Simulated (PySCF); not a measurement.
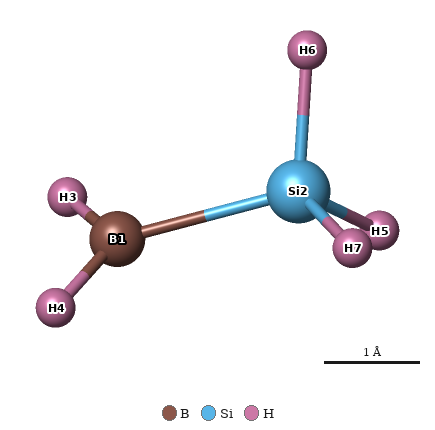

*The starting structure (ball-and-stick view, seen at a tilt; atoms are numbered from 1 in the order of the input).*

Bond lengths as drawn: B–H 1.19 to 1.20 Å, B–Si 2.01 Å and H–Si 1.49 Å.

Molecular dynamics of BSiH5

The run: molecular dynamics of BSiH5. Method and program: HF/STO-3G, RHF, dispersion D3(BJ) (PySCF 2.14.0).

The geometry comes from this level: PBE0-D4/def2-TZVP.

### Output
```
energy -8513.716075 eV
Time[ps]      Etot[eV]     Epot[eV]     Ekin[eV]    T[K]
0.0000       -8513.1049   -8513.7161       0.6112   675.5
0.0010       -8513.1062   -8513.7485       0.6423   709.9
0.0020       -8513.1088   -8513.8047       0.6959   769.2
0.0030       -8513.1103   -8513.8435       0.7331   810.2
0.0040       -8513.1102   -8513.8385       0.7282   804.8
0.0050       -8513.1084   -8513.7926       0.6842   756.1
0.0060       -8513.1063   -8513.7370       0.6307   697.1
0.0070       -8513.1059   -8513.7076       0.6018   665.1
0.0080       -8513.1086   -8513.7117       0.6032   666.6
0.0090       -8513.1111   -8513.7105       0.5994   662.5
0.0100       -8513.1094   -8513.6674       0.5580   616.7
0.0110       -8513.1057   -8513.6041       0.4984   550.8
0.0120       -8513.1037   -8513.5735       0.4698   519.2
0.0130       -8513.1056   -8513.6026       0.4970   549.3
0.0140       -8513.1099   -8513.6609       0.5510   608.9
0.0150       -8513.1112   -8513.6852       0.5741   634.5
[[-0.04303 -1.11328  0.19867]
 [ 0.06644  0.75303 -0.16319]
 [-0.79695 -1.86175 -0.18076]
 [ 0.74141 -1.42764  0.96449]
 [-0.65535  1.47626 -1.11484]
 [-0.15571  1.28887  1.0948 ]
 [ 1.51133  0.94727 -0.39571]]
```

### Trajectory as extended XYZ (Å, eV, eV/Å), 16 frames, from step=0 to step=15
```
7
Properties=species:S:1:pos:R:3:forces:R:3 step=0 time_fs=0.0 energy=-8513.71608
B    -0.0432   -1.1890    0.2043   -0.0461  -0.0070   0.0006
Si    0.0891    0.7853   -0.1485   -0.3476   0.7408  -0.1356
H    -1.1260   -1.6906    0.2901    1.1221   0.4788  -0.0814
H     0.9064   -1.9025    0.3354   -0.9331   0.7314  -0.1341
H    -0.6160    1.0934   -1.4272    0.9126  -0.3578   1.5612
H    -0.6236    1.5167    0.9396    0.9210  -0.8744  -1.3328
H     1.4745    1.3188   -0.2395   -1.6289  -0.7117   0.1222
7
Properties=species:S:1:pos:R:3:forces:R:3 step=1 time_fs=1.0 energy=-8513.74851
B    -0.0392   -1.1884    0.2023   -0.9970   0.5083   0.0033
Si    0.0857    0.7840   -0.1497    0.6828   0.6509  -0.3354
H    -1.1219   -1.7007    0.2704    1.2210   0.5139  -0.1213
H     0.8912   -1.8634    0.3928   -0.1626   0.1328  -0.0894
H    -0.6163    1.1394   -1.4026    0.7631  -0.4213   1.2836
H    -0.5913    1.4978    0.9407    0.6479  -0.5960  -0.9144
H     1.5053    1.2916   -0.2492   -2.1553  -0.7886   0.1737
7
Properties=species:S:1:pos:R:3:forces:R:3 step=2 time_fs=2.0 energy=-8513.80472
B    -0.0362   -1.1874    0.2003   -1.6291   1.1791  -0.1146
Si    0.0826    0.7830   -0.1509    1.5888   0.1084  -0.5016
H    -1.1061   -1.7060    0.2495    0.9668   0.3772  -0.1449
H     0.8744   -1.8231    0.4494    0.6386  -0.4450   0.0609
H    -0.6092    1.1814   -1.3658    0.4410  -0.3726   0.7103
H    -0.5527    1.4731    0.9331    0.2244  -0.1498  -0.2006
H     1.5154    1.2569   -0.2573   -2.2304  -0.6973   0.1905
7
Properties=species:S:1:pos:R:3:forces:R:3 step=3 time_fs=3.0 energy=-8513.84346
B    -0.0345   -1.1853    0.1983   -1.5977   1.7206  -0.2206
Si    0.0800    0.7820   -0.1524    2.2216  -0.7629  -0.5921
H    -1.0811   -1.7076    0.2272    0.3950   0.0735  -0.1688
H     0.8637   -1.7870    0.5066    1.0888  -0.7408   0.2008
H    -0.5979    1.2198   -1.3221   -0.0154  -0.2024  -0.0754
H    -0.5121    1.4470    0.9236   -0.2539   0.3764   0.6908
H     1.5042    1.2155   -0.2635   -1.8385  -0.4644   0.1654
7
Properties=species:S:1:pos:R:3:forces:R:3 step=4 time_fs=4.0 energy=-8513.83846
B    -0.0344   -1.1817    0.1960   -0.7946   1.9214  -0.1286
Si    0.0781    0.7807   -0.1540    2.2901  -1.6957  -0.5065
H    -1.0523   -1.7085    0.2033   -0.3482  -0.3393  -0.2088
H     0.8635   -1.7580    0.5656    0.9333  -0.6209   0.1601
H    -0.5868    1.2563   -1.2792   -0.5014   0.0453  -0.8795
H    -0.4738    1.4246    0.9206   -0.6219   0.8040   1.4730
H     1.4753    1.1697   -0.2681   -0.9574  -0.1148   0.0903
7
Properties=species:S:1:pos:R:3:forces:R:3 step=5 time_fs=5.0 energy=-8513.79257
B    -0.0349   -1.1763    0.1936    0.3533   1.7541   0.2212
Si    0.0771    0.7789   -0.1559    1.5211  -2.3015  -0.1634
H    -1.0268   -1.7126    0.1775   -0.9653  -0.7167  -0.2690
H     0.8722   -1.7349    0.6263    0.3015  -0.2161  -0.1159
H    -0.5805    1.2932   -1.2447   -0.8453   0.2481  -1.4091
H    -0.4415    1.4098    0.9318   -0.7155   0.9289   1.7720
H     1.4373    1.1227   -0.2719    0.3502   0.3033  -0.0357
7
Properties=species:S:1:pos:R:3:forces:R:3 step=6 time_fs=6.0 energy=-8513.73702
B    -0.0351   -1.1694    0.1914    1.1367   1.2693   0.6925
Si    0.0766    0.7763   -0.1578    0.0500  -2.2592   0.3596
H    -1.0105   -1.7236    0.1490   -1.1157  -0.8603  -0.3267
H     0.8838   -1.7139    0.6858   -0.4353   0.2196  -0.5126
H    -0.5822    1.3325   -1.2236   -0.8935   0.2557  -1.4320
H    -0.4161    1.4039    0.9600   -0.5091   0.6853   1.4090
H     1.4027    1.0787   -0.2760    1.7670   0.6897  -0.1897
7
Properties=species:S:1:pos:R:3:forces:R:3 step=7 time_fs=7.0 energy=-8513.70764
B    -0.0343   -1.1614    0.1898    1.1567   0.5403   1.0785
Si    0.0760    0.7729   -0.1595   -1.3707  -1.5227   0.8357
H    -1.0050   -1.7429    0.1174   -0.6912  -0.6640  -0.3375
H     0.8912   -1.6908    0.7404   -0.9793   0.5123  -0.8662
H    -0.5926    1.3743   -1.2163   -0.6343   0.0114  -0.9700
H    -0.3955    1.4046    1.0016   -0.1454   0.2146   0.5736
H     1.3850    1.0413   -0.2820    2.6641   0.9083  -0.3141
7
Properties=species:S:1:pos:R:3:forces:R:3 step=8 time_fs=8.0 energy=-8513.71174
B    -0.0324   -1.1529    0.1892    0.5368  -0.2657   1.2350
Si    0.0751    0.7689   -0.1610   -1.8860  -0.3429   1.0856
H    -1.0060   -1.7685    0.0826    0.0716  -0.2186  -0.2734
H     0.8892   -1.6629    0.7867   -1.2056   0.6043  -1.0612
H    -0.6089    1.4161   -1.2183   -0.2081  -0.3959  -0.2766
H    -0.3763    1.4073    1.0487    0.1968  -0.2680  -0.3638
H     1.3928    1.0125   -0.2909    2.4945   0.8869  -0.3456
7
Properties=species:S:1:pos:R:3:forces:R:3 step=9 time_fs=9.0 energy=-8513.71051
B    -0.0301   -1.1446    0.1897   -0.3726  -0.9238   1.1107
Si    0.0734    0.7649   -0.1621   -1.3361   0.8884   1.0953
H    -1.0064   -1.7962    0.0452    0.8152   0.2743  -0.1493
H     0.8757   -1.6291    0.8228   -1.0966   0.4999  -1.0351
H    -0.6273    1.4542   -1.2229    0.2098  -0.8133   0.3718
H    -0.3552    1.4075    1.0923    0.4163  -0.6181  -1.1196
H     1.4244    0.9923   -0.3032    1.3641   0.6927  -0.2739
7
Properties=species:S:1:pos:R:3:forces:R:3 step=10 time_fs=10.0 energy=-8513.66742
B    -0.0281   -1.1371    0.1911   -1.2961  -1.2681   0.7159
Si    0.0713    0.7611   -0.1628   -0.2262   1.8438   0.9532
H    -0.9990   -1.8212    0.0063    1.2997   0.6447  -0.0079
H     0.8517   -1.5905    0.8491   -0.6822   0.2297  -0.7604
H    -0.6437    1.4844   -1.2239    0.5046  -1.1218   0.8136
H    -0.3302    1.4017    1.1252    0.4929  -0.7838  -1.5665
H     1.4691    0.9786   -0.3180   -0.0927   0.4555  -0.1478
7
Properties=species:S:1:pos:R:3:forces:R:3 step=11 time_fs=11.0 energy=-8513.60406
B    -0.0273   -1.1308    0.1933   -2.0556  -1.2501   0.1196
Si    0.0692    0.7580   -0.1632    0.9191   2.3588   0.7396
H    -0.9791   -1.8401   -0.0326    1.4345   0.7984   0.1027
H     0.8212   -1.5498    0.8680   -0.0507  -0.1443  -0.2630
H    -0.6552    1.5040   -1.2172    0.6294  -1.2599   0.9939
H    -0.3004    1.3884    1.1431    0.4448  -0.7618  -1.6693
H     1.5130    0.9694   -0.3343   -1.3215   0.2589  -0.0235
7
Properties=species:S:1:pos:R:3:forces:R:3 step=12 time_fs=12.0 energy=-8513.57350
B    -0.0283   -1.1256    0.1955   -2.4515  -0.9359  -0.5010
Si    0.0673    0.7557   -0.1634    1.8613   2.3932   0.4862
H    -0.9455   -1.8514   -0.0706    1.2130   0.6912   0.1372
H     0.7902   -1.5104    0.8845    0.6001  -0.5095   0.3229
H    -0.6608    1.5115   -1.2010    0.5711  -1.2034   0.9088
H    -0.2664    1.3679    1.1451    0.2985  -0.5619  -1.4200
H     1.5441    0.9626   -0.3508   -2.0924   0.1262   0.0659
7
Properties=species:S:1:pos:R:3:forces:R:3 step=13 time_fs=13.0 energy=-8513.60262
B    -0.0314   -1.1212    0.1973   -2.2420  -0.4688  -0.8499
Si    0.0661    0.7542   -0.1633    2.5456   1.9732   0.1989
H    -0.9002   -1.8560   -0.1072    0.6820   0.3155   0.0573
H     0.7649   -1.4759    0.9040    0.9762  -0.7256   0.7405
H    -0.6608    1.5074   -1.1760    0.3295  -0.9472   0.5734
H    -0.2295    1.3420    1.1334    0.0825  -0.2014  -0.8249
H     1.5553    0.9570   -0.3667   -2.3738   0.0543   0.1046
7
Properties=species:S:1:pos:R:3:forces:R:3 step=14 time_fs=14.0 energy=-8513.66090
B    -0.0366   -1.1172    0.1983   -1.3591  -0.0085  -0.6839
Si    0.0658    0.7534   -0.1632    2.9264   1.1910  -0.0899
H    -0.8485   -1.8576   -0.1433   -0.0216  -0.2609  -0.1423
H     0.7490   -1.4483    0.9306    0.8682  -0.7185   0.7560
H    -0.6577    1.4943   -1.1456   -0.0770  -0.5150   0.0316
H    -0.1918    1.3141    1.1139   -0.1636   0.2737   0.0487
H     1.5437    0.9520   -0.3816   -2.1734   0.0381   0.0798
7
Properties=species:S:1:pos:R:3:forces:R:3 step=15 time_fs=15.0 energy=-8513.68524
B    -0.0430   -1.1133    0.1987   -0.1497   0.2736  -0.0795
Si    0.0664    0.7530   -0.1632    2.8650   0.2539  -0.2725
H    -0.7970   -1.8617   -0.1808   -0.6304  -0.8251  -0.3821
H     0.7414   -1.4276    0.9645    0.3513  -0.5479   0.3731
H    -0.6553    1.4763   -1.1148   -0.5774   0.0079  -0.6012
H    -0.1557    1.2889    1.0948   -0.3811   0.7584   0.9886
H     1.5113    0.9473   -0.3957   -1.4777   0.0793  -0.0263
```

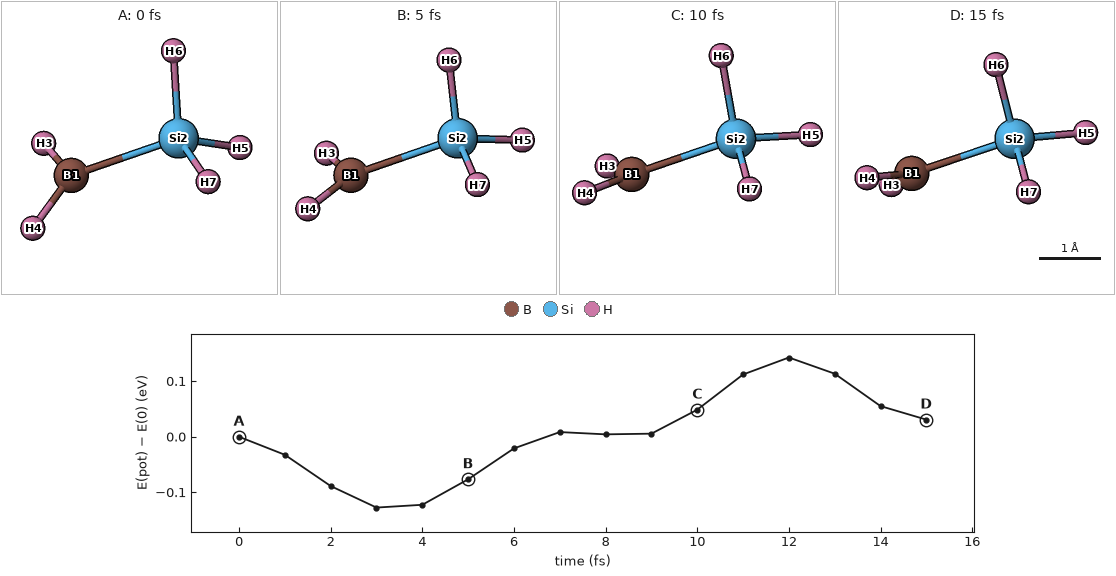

*Frames of the molecular dynamics (ball-and-stick, seen at a tilt) above the curves, on which the letters mark them.*

The trajectory kept here has 16 frames over 15 fs. The potential energy ends 0.031 eV above its first value. After an unweighted best fit of the last frame on the first, the root-mean-square displacement is 0.48 Å, and H4 has moved furthest (0.82 Å).

This output came from the following input.

### The input (job.py)
```python
# B[SiH3]
import numpy
import pyscf.grad
from pyscf import gto
from ase import units
from ase.md.velocitydistribution import MaxwellBoltzmannDistribution, Stationary, ZeroRotation
from ase.md.verlet import VelocityVerlet
from pyscf.pbc.tools.pyscf_ase import PySCF, ase_atoms_to_pyscf
from ase.io import read

atoms = read('start.xyz')

system = gto.Mole()
system.atom = ase_atoms_to_pyscf(atoms)
system.charge = 0
system.basis = 'sto-3g'
system.max_memory = 1860
system.verbose = 0
system.build()

calc0 = system.RHF()
calc0.disp = 'd3bj'
atoms.calc = PySCF(method=calc0)

e_ev = atoms.get_potential_energy()
print('energy %.6f eV' % e_ev)
rng = numpy.random.RandomState(930)
MaxwellBoltzmannDistribution(atoms, temperature_K=800, rng=rng)
Stationary(atoms)
ZeroRotation(atoms)
dyn = VelocityVerlet(atoms, 1.0 * units.fs, trajectory='md.traj', logfile='-')
dyn.run(15)
print(atoms.get_positions().round(5))
```

### File start.xyz
```
7

B     -0.043200    -1.189000     0.204300
Si     0.089100     0.785300    -0.148500
H     -1.126000    -1.690600     0.290100
H      0.906400    -1.902500     0.335400
H     -0.616000     1.093400    -1.427200
H     -0.623600     1.516700     0.939600
H      1.474500     1.318800    -0.239500
```

Run as:
```bash
OMP_NUM_THREADS=1 python job.py
```

### Results in brief

```tsv
quantity	value
outcome	finished
trajectory	16 frames kept, 15 fs
basis functions (step not recorded)	19
hardware	1 thread of Intel Xeon @ 2.50GHz (Skylake/Cascade Lake), 16 GiB of memory available, shared host
wall time	4.8 s
peak memory	0.13 GiB
```

### Notes

So short a trajectory is not equilibrated.
